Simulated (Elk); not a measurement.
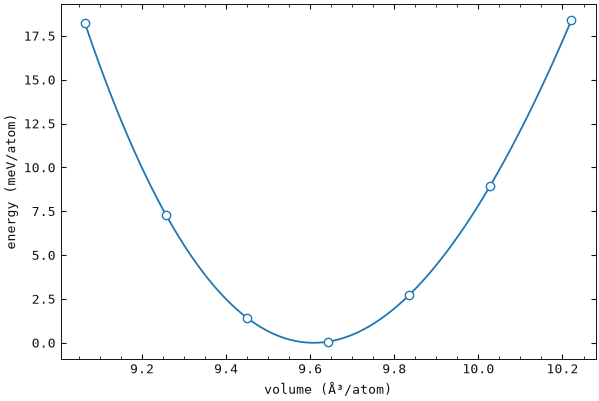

The plot gives the computed energy against volume for CuO, space group P-6m2 (No. 187) (cell built by us, not taken from a database).

Cell as given: a = 2.836 Å, b = 2.836 Å, c = 2.768 Å, α = 90.00°, β = 90.00°, γ = 120.00°; 2 atoms.

Calculation (Elk 11.2.3 (patched build)): all-electron LAPW DFT, no spin polarisation; energies at scaled volumes of the given cell, shape and fractions fixed, counted from the fit's minimum, third-order Birch-Murnaghan fit. Level: PBE.

k mesh 11×11×10; occupations Fermi–Dirac; smearing width 0.05 eV; potentials APW+lo converged; program settings rgkmax 10.

Give the values behind the plot as a table.

```csv
volume (Å³/atom),energy (meV/atom)
9.06,18.25
9.26,7.31
9.45,1.43
9.64,0.07
9.84,2.72
10.03,8.95
10.22,18.38
```

Note: shape and atomic fractions are frozen while scaling, which makes layered, chain and framework solids too stiff.

Run time: the PBE single point behind this (2 atoms in its input) took 9 min on 4 threads of Intel Xeon 6975P-C (Granite Rapids). Launch command: `OMP_NUM_THREADS=4 elk`. The host was shared, so the time is rough.
